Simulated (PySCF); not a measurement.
# FeF6 (-2): ligand-field states

What do calculations give for the ligand-field states of FeF6 (-2)?

Programs: PySCF 2.14.0, with routines of our own; each step states its level. All values are computed. Atoms count from 0.

## 1. The system as given

7 atoms, charge -2, states of the metal's open shell are computed; geometry from: model geometry, bond lengths from ionic radii.

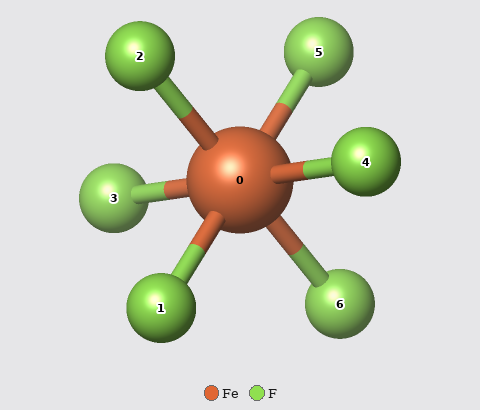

The starting geometry (iron orange, fluorine green); sticks join atoms by distance alone.

## 2. Ligand-field states: state-averaged CASSCF in water

The job: settings as JSON, then the geometry in Å.

```
{"job": {"kind": "lf", "basis": {"metal": "x2c-TZVPall", "ligand": "x2c-SVPall"}, "nevpt": true, "solvent": "water"}, "charge": -2, "metal": "Fe", "open_shell": "d4"}
Fe     0.000000     0.000000     0.000000
F      1.332896    -0.769548     1.088306
F      0.000000     1.539096     1.088306
F     -1.332896    -0.769548     1.088306
F      1.332896     0.769548    -1.088306
F     -1.332896     0.769548    -1.088306
F     -0.000000    -1.539096    -1.088306
```

Method: state-averaged CASSCF of the metal d shell, SC-NEVPT2 on the averaged canonical orbitals, state-interaction spin-orbit coupling.

The run is started by

```
> OMP_NUM_THREADS=1 python lf_run.py task.json out
```

This one command runs all jobs of the session in turn.

The log of the run:

```text
basis functions 132, electrons 82, active (4e, 5o)
stage 1: DIIS on the effective Fock matrix, level shift 0.30
cycle   1  E = -1862.2278669332  dE = -1.862e+03  max|g| = 3.504e+00
cycle   2  E = -1867.1215373743  dE = -4.894e+00  max|g| = 1.269e+00
cycle   3  E = -1867.6564151779  dE = -5.349e-01  max|g| = 7.889e-01
cycle   4  E = -1867.6666554292  dE = -1.024e-02  max|g| = 7.919e-01
cycle   5  E = -1867.9088584280  dE = -2.422e-01  max|g| = 4.681e-01
cycle   6  E = -1868.0653148342  dE = -1.565e-01  max|g| = 1.453e-01
cycle   7  E = -1868.0690363045  dE = -3.721e-03  max|g| = 1.061e-01
cycle   8  E = -1868.0076767992  dE =  6.136e-02  max|g| = 3.071e-01
cycle   9  E = -1866.9342647158  dE =  1.073e+00  max|g| = 1.420e+00
cycle  10  E = -1864.8937593305  dE =  2.041e+00  max|g| = 2.057e+00
cycle  11  E = -1863.7704432247  dE =  1.123e+00  max|g| = 2.441e+00
cycle  12  E = -1863.4732962527  dE =  2.971e-01  max|g| = 2.570e+00
cycle  13  E = -1863.3951049922  dE =  7.819e-02  max|g| = 2.641e+00
cycle  14  E = -1863.4061582677  dE = -1.105e-02  max|g| = 2.668e+00
cycle  15  E = -1863.3393919612  dE =  6.677e-02  max|g| = 2.719e+00
stage 2: quasi-Newton rotations from the point of smallest gradient
cycle  18  E = -1868.0826070776  dE = -1.357e-02  max|g| = 3.812e-02
cycle  19  E = -1868.0849721129  dE = -2.365e-03  max|g| = 1.221e-02
cycle  20  E = -1868.0850968481  dE = -1.247e-04  max|g| = 3.134e-03
cycle  21  E = -1868.0851139096  dE = -1.706e-05  max|g| = 6.842e-04
cycle  22  E = -1868.0851146869  dE = -7.773e-07  max|g| = 3.965e-04
cycle  23  E = -1868.0851148093  dE = -1.223e-07  max|g| = 5.613e-05
cycle  24  E = -1868.0851148140  dE = -4.762e-09  max|g| = 1.687e-05
cycle  25  E = -1868.0851148144  dE = -3.470e-10  max|g| = 8.362e-06
converged average energy = -1868.0851148144

 mult deg   label        CASSCF/cm-1   NEVPT2/cm-1
   3   3   3T1g                0.0           0.0
   5   2   5Eg            -10546.5         615.2
   1   3   1T2g            12354.5       12251.9
   1   2   1Eg             13783.3       14968.3
   3   2   3Eg             11004.1       21515.8
   1   1   1A1g            20513.6       23763.5
   3   3   3T1g            14243.8       24280.8
   3   3   3T2g            15187.8       25295.4
   3   1   3A1g            17340.3       26503.3
   3   1   3A2g            17388.8       27436.6
   5   3   5T2g             8541.0       28780.5
   3   2   3Eg             20392.9       29205.9
   1   3   1T2g            23743.7       33499.9
   1   1   1A2g            23606.7       34190.5
   1   3   1T1g            26229.9       35996.5
   1   2   1Eg             30085.4       37314.4
   3   3   3T1g            28027.2       41744.8
   3   3   3T2g            29064.3       45482.0
   3   3   3T1g            29275.7       46715.3
   3   3   3T2g            35517.6       47110.5
   3   3   3T2g            36940.2       50874.2
   1   1   1A1g            49310.1       52138.1
   1   3   1T1g            44497.5       53147.0
   3   2   3Eg             37776.3       53496.1
   1   3   1T2g            44940.9       54663.2
   1   1   1A1g            42145.5       55880.1
   1   2   1Eg             41130.3       56773.7
   1   3   1T2g            39138.8       57003.8
   3   3   3T1g            42931.4       60552.2
   1   3   1T2g            52086.4       64422.0
   3   3   3T1g            55529.7       64991.4
   1   1   1A2g            53852.5       66715.3
   1   3   1T1g            53828.0       69419.9
   3   1   3A2g            64588.1       74876.7
   3   3   3T1g            64297.9       74979.9
   1   2   1Eg             67928.7       77359.3
   1   3   1T1g            66699.9       80115.6
   3   3   3T2g            68123.1       82570.0
   1   3   1T2g            78279.8       88197.1
   1   3   1T2g            88143.9       93254.9
   1   2   1Eg             93413.5       95900.3
   1   1   1A1g            79809.3       99266.1
   1   1   1A1g           117401.0      115149.2

spin-orbit levels / cm-1
      0.00  x1  3T1g 0.82 5Eg 0.18
    245.26  x2  3T1g 0.81 5Eg 0.19
    245.28  x1  3T1g 0.81 5Eg 0.19
    621.96  x2  3T1g 0.73 5Eg 0.27
    716.28  x1  3T1g 0.80 5Eg 0.20
    716.29  x2  3T1g 0.80 5Eg 0.20
   1304.53  x1  5Eg 1.00
   1445.64  x3  5Eg 0.80 3T1g 0.20
   1546.49  x3  5Eg 0.81 3T1g 0.19
   1547.91  x2  5Eg 0.73 3T1g 0.27
   1570.11  x1  5Eg 0.82 3T1g 0.18
  12918.22  x3  1T2g 0.99
  15631.69  x2  1Eg 1.00
  22192.23  x3  3Eg 1.00
  22210.05  x3  3Eg 1.00
  24105.24  x1  3T1g 0.51 1A1g 0.48
  24683.97  x2  3T1g 0.99
  24684.00  x1  3T1g 0.99
  24798.10  x1  1A1g 0.52 3T1g 0.48
  25189.22  x1  3T1g 0.98
  25189.29  x1  3T1g 0.98
  25193.78  x1  3T1g 0.99
  25193.81  x2  3T1g 0.99
  25797.42  x1  3T2g 0.98
  25797.50  x2  3T2g 0.98
  25818.35  x1  3T2g 0.96
  25818.48  x1  3T2g 0.96
  26092.40  x2  3T2g 0.99
  26092.48  x1  3T2g 0.99
  26253.29  x1  3T2g 1.00
```

Run time: 13 s. Hardware: 1 thread of Arm Neoverse V1, shared host; peak memory 0.33 GiB.

Warnings kept with the result: strongly covalent, metal-shell active space is small for this complex.

In short:

```csv
quantity,value
spin-orbit constant ζ,436 cm⁻¹
```

Powder susceptibility:

```csv
T (K),χT (cm³ K/mol),μ(eff)
2,0.028,0.47
5,0.069,0.74
10,0.138,1.05
20,0.277,1.49
30,0.415,1.82
50,0.690,2.35
75,1.010,2.84
100,1.270,3.19
150,1.593,3.57
200,1.749,3.74
250,1.824,3.82
300,1.860,3.86
```

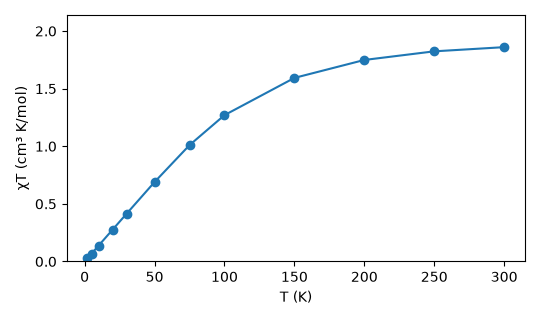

χT against temperature.

## 3. Ligand-field states: state-averaged CASSCF (polar angle and twist at [50, 60]°) in water

The job: settings as JSON, then the geometry in Å.

```
{"job": {"kind": "lf", "basis": {"metal": "x2c-TZVPall", "ligand": "x2c-SVPall"}, "nevpt": true, "solvent": "water", "reuse": true}, "charge": -2, "metal": "Fe", "open_shell": "d4"}
Fe     0.000000     0.000000     0.000000
F      1.250535    -0.721997     1.211655
F      0.000000     1.443994     1.211655
F     -1.250535    -0.721997     1.211655
F      1.250535     0.721997    -1.211655
F     -1.250535     0.721997    -1.211655
F     -0.000000    -1.443994    -1.211655
```

With the program's defaults for keys left out, this is: state-averaged CASSCF of the metal d shell, SC-NEVPT2 on the averaged canonical orbitals, state-interaction spin-orbit coupling.

The log of the run:

```text
basis functions 132, electrons 82, active (4e, 5o)
start from the orbitals of the previous structure
stage 1: DIIS on the effective Fock matrix, level shift 0.30
cycle   1  E = -1867.4024629926  dE = -1.867e+03  max|g| = 1.294e+00
cycle   2  E = -1868.0100373523  dE = -6.076e-01  max|g| = 2.320e-01
cycle   3  E = -1867.4950962639  dE =  5.149e-01  max|g| = 8.218e-01
cycle   4  E = -1866.0523765159  dE =  1.443e+00  max|g| = 1.237e+00
cycle   5  E = -1864.1366870572  dE =  1.916e+00  max|g| = 2.043e+00
cycle   6  E = -1862.2762265975  dE =  1.860e+00  max|g| = 2.694e+00
cycle   7  E = -1861.1581885895  dE =  1.118e+00  max|g| = 2.886e+00
cycle   8  E = -1860.6149409154  dE =  5.432e-01  max|g| = 3.055e+00
cycle   9  E = -1860.3906330772  dE =  2.243e-01  max|g| = 3.092e+00
cycle  10  E = -1860.3027742670  dE =  8.786e-02  max|g| = 3.126e+00
cycle  11  E = -1860.2626469768  dE =  4.013e-02  max|g| = 3.100e+00
cycle  12  E = -1860.5386841929  dE = -2.760e-01  max|g| = 3.009e+00
cycle  13  E = -1865.0091079523  dE = -4.470e+00  max|g| = 1.659e+00
cycle  14  E = -1865.8591231982  dE = -8.500e-01  max|g| = 1.290e+00
cycle  15  E = -1866.7389367600  dE = -8.798e-01  max|g| = 8.885e-01
stage 2: quasi-Newton rotations from the point of smallest gradient
cycle  17  E = -1868.0659418873  dE = -5.590e-02  max|g| = 3.137e-02
cycle  18  E = -1868.0684251313  dE = -2.483e-03  max|g| = 2.064e-02
cycle  19  E = -1868.0686672101  dE = -2.421e-04  max|g| = 2.061e-02
cycle  20  E = -1868.0690076437  dE = -3.404e-04  max|g| = 2.750e-03
cycle  21  E = -1868.0690187101  dE = -1.107e-05  max|g| = 1.184e-03
cycle  22  E = -1868.0690208261  dE = -2.116e-06  max|g| = 1.987e-04
cycle  23  E = -1868.0690209497  dE = -1.236e-07  max|g| = 5.389e-05
cycle  24  E = -1868.0690209624  dE = -1.263e-08  max|g| = 1.494e-05
cycle  25  E = -1868.0690209631  dE = -7.312e-10  max|g| = 4.075e-06
converged average energy = -1868.0690209631

 mult deg   label        CASSCF/cm-1   NEVPT2/cm-1
   3   2   3Eg                 0.0           0.0
   3   1   3A2g              524.4         704.5
   5   2   5Eg            -10431.1        1140.0
   1   1   1A1g            12713.4       12458.8
   1   2   1Eg             12404.0       12580.7
   1   2   1Eg             13999.4       15183.7
   3   2   3Eg             11111.6       21988.9
   1   1   1A1g            20781.7       24294.5
   3   1   3A2g            14092.5       24440.8
   3   2   3Eg             14371.8       24914.1
   3   2   3Eg             15234.1       25609.7
   3   1   3A1g            15410.1       25928.6
   3   1   3A1g            17705.5       27312.0
   3   1   3A2g            17555.8       27988.0
   5   1   5A1g             7920.3       28745.7
   3   2   3Eg             20335.2       29669.5
   5   2   5Eg              9323.5       30174.5
   1   2   1Eg             23741.7       33810.1
   1   1   1A1g            23919.8       34188.4
   1   1   1A2g            23704.5       34659.3
   1   1   1A2g            26062.0       36211.8
   1   2   1Eg             26575.4       36659.4
   1   2   1Eg             30167.6       37849.9
   3   2   3Eg             27428.8       41758.8
   3   1   3A2g            28385.9       42144.1
   3   1   3A1g            35844.3       45359.3
   3   2   3Eg             30113.5       46296.7
   3   1   3A1g            29690.8       47218.8
   3   2   3Eg             29018.5       47302.6
   3   1   3A2g            29793.2       48103.9
   3   2   3Eg             35086.0       48585.7
   3   2   3Eg             37427.6       52015.5
   3   1   3A1g            37126.3       53225.6
   3   2   3Eg             38216.5       53414.8
   1   2   1Eg             43368.5       53482.5
   1   1   1A1g            49562.2       53614.9
   1   1   1A1g            45704.9       55105.5
   1   1   1A2g            45135.7       55274.7
   1   2   1Eg             45758.0       55358.9
   1   1   1A1g            42235.5       56265.1
   1   2   1Eg             39269.4       56988.7
   1   1   1A1g            38912.3       57200.2
   1   2   1Eg             41291.0       57458.1
   3   2   3Eg             42920.1       60502.3
   3   1   3A2g            43431.6       62011.5
   1   1   1A1g            52118.9       65098.0
   1   2   1Eg             51614.3       65307.3
   3   2   3Eg             55389.9       65664.1
   3   1   3A2g            56262.8       66270.9
   1   1   1A2g            53592.3       66879.9
   1   2   1Eg             54324.4       69682.2
   1   1   1A2g            54993.2       70110.0
   3   1   3A2g            63729.3       74827.6
   3   2   3Eg             64045.2       76031.9
   3   1   3A2g            65342.5       76076.8
   1   1   1A2g            65282.0       79429.3
   1   2   1Eg             67610.0       79725.8
   1   2   1Eg             68504.3       80272.5
   3   1   3A1g            66733.5       82065.6
   3   2   3Eg             70390.1       84782.3

spin-orbit levels / cm-1
      0.00  x1  3Eg 0.82 5Eg 0.11 3A2g 0.08
    111.55  x1  3Eg 0.90 5Eg 0.10
    295.34  x1  3Eg 0.82 5Eg 0.11 3A2g 0.07
    295.37  x1  3Eg 0.82 5Eg 0.11 3A2g 0.07
    616.23  x1  3Eg 0.90 5Eg 0.09
    616.44  x1  3Eg 0.90 5Eg 0.09
    960.65  x1  3A2g 0.62 5Eg 0.29 3Eg 0.09
    960.89  x1  3A2g 0.62 5Eg 0.29 3Eg 0.09
   1040.02  x1  3A2g 0.66 5Eg 0.24 3Eg 0.10
   1639.09  x1  5Eg 1.00
   1721.89  x1  5Eg 0.91 3Eg 0.07
   1721.98  x1  5Eg 0.91 3Eg 0.07
   1797.79  x1  5Eg 0.88 3A2g 0.07 3Eg 0.06
   1811.17  x1  5Eg 0.89 3Eg 0.11
   1811.20  x1  5Eg 0.89 3Eg 0.11
   1832.31  x1  5Eg 0.91 3Eg 0.09
   1898.42  x1  5Eg 0.78 3A2g 0.20
   1909.10  x1  5Eg 0.70 3A2g 0.29
   1909.22  x1  5Eg 0.70 3A2g 0.29
  12945.44  x1  1A1g 0.99
  13063.40  x2  1Eg 1.00
  15663.91  x2  1Eg 1.00
  22462.79  x1  3Eg 1.00
  22462.80  x1  3Eg 1.00
  22492.96  x1  3Eg 1.00
  22492.97  x1  3Eg 1.00
  22507.64  x1  3Eg 1.00
  22521.41  x1  3Eg 1.00
  24419.15  x1  1A1g 0.42 3A2g 0.35 3Eg 0.20
  24825.35  x1  3A2g 0.86 3Eg 0.12
```

Wall time 11 s (1 thread of Arm Neoverse V1, shared host); peak memory 0.33 GiB.

Warnings kept with the result: strongly covalent, metal-shell active space is small for this complex.

From this job:

```csv
quantity,value
spin-orbit constant ζ,435 cm⁻¹
```

Powder susceptibility:

```csv
T (K),χT (cm³ K/mol),μ(eff)
2,0.040,0.56
20,0.399,1.79
100,1.436,3.39
300,1.782,3.77
```

## 4. Ligand-field states: state-averaged CASSCF (polar angle and twist at [59, 60]°) in water

The job: settings as JSON, then the geometry in Å.

```
{"job": {"kind": "lf", "basis": {"metal": "x2c-TZVPall", "ligand": "x2c-SVPall"}, "nevpt": true, "solvent": "water", "reuse": true}, "charge": -2, "metal": "Fe", "open_shell": "d4"}
Fe     0.000000     0.000000     0.000000
F      1.399290    -0.807880     0.970847
F      0.000000     1.615760     0.970847
F     -1.399290    -0.807880     0.970847
F      1.399290     0.807880    -0.970847
F     -1.399290     0.807880    -0.970847
F     -0.000000    -1.615760    -0.970847
```

Level: state-averaged CASSCF of the metal d shell, SC-NEVPT2 on the averaged canonical orbitals, state-interaction spin-orbit coupling.

The log of the run:

```text
basis functions 132, electrons 82, active (4e, 5o)
start from the orbitals of the previous structure
stage 1: DIIS on the effective Fock matrix, level shift 0.30
cycle   1  E = -1866.0355422445  dE = -1.866e+03  max|g| = 1.931e+00
cycle   2  E = -1867.8800857824  dE = -1.845e+00  max|g| = 3.966e-01
cycle   3  E = -1865.9761528821  dE =  1.904e+00  max|g| = 1.682e+00
cycle   4  E = -1866.8270346004  dE = -8.509e-01  max|g| = 9.098e-01
cycle   5  E = -1865.5463593483  dE =  1.281e+00  max|g| = 1.674e+00
cycle   6  E = -1862.5746270252  dE =  2.972e+00  max|g| = 2.576e+00
cycle   7  E = -1861.3473107850  dE =  1.227e+00  max|g| = 2.761e+00
cycle   8  E = -1861.3176112673  dE =  2.970e-02  max|g| = 2.790e+00
cycle   9  E = -1861.6169944999  dE = -2.994e-01  max|g| = 2.784e+00
cycle  10  E = -1861.8283461356  dE = -2.114e-01  max|g| = 2.738e+00
cycle  11  E = -1862.1564297293  dE = -3.281e-01  max|g| = 2.550e+00
cycle  12  E = -1863.4238420243  dE = -1.267e+00  max|g| = 2.098e+00
cycle  13  E = -1863.7795378875  dE = -3.557e-01  max|g| = 2.145e+00
cycle  14  E = -1864.2309425940  dE = -4.514e-01  max|g| = 2.021e+00
cycle  15  E = -1867.2974705861  dE = -3.067e+00  max|g| = 4.920e-01
stage 2: quasi-Newton rotations from the point of smallest gradient
cycle  17  E = -1868.0583619534  dE = -1.783e-01  max|g| = 9.162e-02
cycle  18  E = -1868.0608375883  dE = -2.476e-03  max|g| = 1.294e-01
cycle  19  E = -1868.0727970377  dE = -1.196e-02  max|g| = 2.157e-02
cycle  20  E = -1868.0731581754  dE = -3.611e-04  max|g| = 7.597e-03
cycle  21  E = -1868.0732417960  dE = -8.362e-05  max|g| = 1.594e-03
cycle  22  E = -1868.0732483113  dE = -6.515e-06  max|g| = 3.355e-04
cycle  23  E = -1868.0732487864  dE = -4.751e-07  max|g| = 9.861e-05
cycle  24  E = -1868.0732488096  dE = -2.324e-08  max|g| = 3.050e-05
cycle  25  E = -1868.0732488117  dE = -2.043e-09  max|g| = 7.541e-06
converged average energy = -1868.0732488117

 mult deg   label        CASSCF/cm-1   NEVPT2/cm-1
   3   1   3A2g                0.0           0.0
   3   2   3Eg               320.1         396.6
   5   2   5Eg            -10391.0        1077.6
   1   1   1A1g            12205.4       12326.1
   1   2   1Eg             12658.4       12661.0
   1   2   1Eg             14063.5       15198.1
   3   2   3Eg             11172.1       21950.4
   1   1   1A1g            20822.8       24282.4
   3   2   3Eg             14256.0       24581.3
   3   1   3A2g            14564.5       24973.0
   3   1   3A1g            14959.6       25293.5
   3   2   3Eg             15537.6       25918.2
   3   1   3A1g            17633.7       27100.7
   3   1   3A2g            17578.9       27916.1
   5   2   5Eg              8544.9       29213.0
   3   2   3Eg             20442.4       29612.5
   5   1   5A1g             9507.4       30217.7
   1   1   1A1g            23852.2       33758.4
   1   2   1Eg             23853.9       33943.3
   1   1   1A2g            23745.7       34597.7
   1   2   1Eg             26381.9       36411.0
   1   1   1A2g            26682.1       36705.4
   1   2   1Eg             30208.7       37756.8
   3   2   3Eg             27648.1       41641.4
   3   1   3A2g            28188.5       43187.2
   3   1   3A1g            28527.5       44565.5
   3   2   3Eg             35869.7       46138.4
   3   1   3A2g            29412.1       46422.5
   3   2   3Eg             30380.4       47216.9
   3   2   3Eg             29476.9       47685.1
   3   1   3A1g            34992.4       48782.4
   3   1   3A1g            37947.3       51378.9
   1   1   1A2g            43988.9       52265.2
   3   2   3Eg             36821.6       52804.7
   1   1   1A1g            49526.9       53066.8
   1   2   1Eg             44062.5       53736.8
   3   2   3Eg             38152.6       53874.7
   1   1   1A1g            44303.2       55098.8
   1   2   1Eg             46480.5       56071.4
   1   1   1A1g            42305.1       56355.8
   1   1   1A1g            39275.3       57024.4
   1   2   1Eg             39189.2       57195.7
   1   2   1Eg             41343.0       57393.7
   3   1   3A2g            42232.2       59404.2
   3   2   3Eg             43599.2       61671.3
   3   1   3A2g            54590.6       64795.1
   1   1   1A1g            52802.4       64873.1
   1   2   1Eg             51481.4       65034.2
   3   2   3Eg             56350.1       66196.1
   1   1   1A2g            54034.7       67708.5
   1   1   1A2g            53182.2       69391.8
   1   2   1Eg             54912.4       69923.4
   3   2   3Eg             63009.5       74765.4
   3   1   3A2g            64902.4       75568.0
   3   1   3A2g            65930.5       77459.6
   1   2   1Eg             68417.9       78825.2
   1   2   1Eg             65847.9       79083.1
   1   1   1A2g            69122.5       83011.5
   3   2   3Eg             68802.3       83071.7
   3   1   3A1g            70076.4       84780.7

spin-orbit levels / cm-1
      0.00  x1  3A2g 0.52 3Eg 0.35 5Eg 0.13
    169.73  x1  3A2g 0.71 3Eg 0.17 5Eg 0.11
    169.75  x1  3A2g 0.71 3Eg 0.17 5Eg 0.11
    423.09  x1  3Eg 0.80 5Eg 0.20
    700.93  x1  3Eg 0.63 5Eg 0.21 3A2g 0.15
    701.28  x1  3Eg 0.63 5Eg 0.21 3A2g 0.15
    711.58  x1  3Eg 0.46 3A2g 0.39 5Eg 0.15
    819.97  x1  3Eg 0.80 5Eg 0.16 3A2g 0.03
    820.39  x1  3Eg 0.80 5Eg 0.16 3A2g 0.03
   1509.32  x1  5Eg 0.99
   1589.48  x1  5Eg 0.88 3A2g 0.06 3Eg 0.06
   1642.61  x1  5Eg 0.85 3Eg 0.14
   1642.71  x1  5Eg 0.85 3Eg 0.14
   1709.96  x1  5Eg 0.86 3A2g 0.09 3Eg 0.05
   1710.13  x1  5Eg 0.86 3A2g 0.09 3Eg 0.05
   1732.26  x1  5Eg 0.80 3Eg 0.20
   1732.28  x1  5Eg 0.80 3Eg 0.20
   1738.36  x1  5Eg 0.81 3Eg 0.19
   1755.34  x1  5Eg 0.84 3Eg 0.13
  12742.48  x1  1A1g 1.00
  13075.08  x2  1Eg 1.00
  15609.11  x2  1Eg 1.00
  22343.15  x1  3Eg 1.00
  22361.39  x1  3Eg 1.00
  22382.01  x2  3Eg 1.00
  22414.11  x2  3Eg 1.00
  24334.45  x1  3Eg 0.45 1A1g 0.42 3A2g 0.12
  24788.51  x1  3Eg 0.98
  24863.87  x1  3Eg 0.79 3A2g 0.20
  24863.91  x1  3Eg 0.79 3A2g 0.20
```

Run time: 9.7 s. Hardware: 1 thread of Arm Neoverse V1, shared host; peak memory 0.33 GiB.

Warnings kept with the result: strongly covalent, metal-shell active space is small for this complex; spin Hamiltonian not valid, low-lying orbital states.

Key values:

```csv
quantity,value
spin-orbit constant ζ,435 cm⁻¹
```

Powder susceptibility:

```csv
T (K),χT (cm³ K/mol),μ(eff)
2,0.033,0.51
20,0.327,1.62
100,1.350,3.29
300,1.794,3.79
```

[end of part 1 of 3]
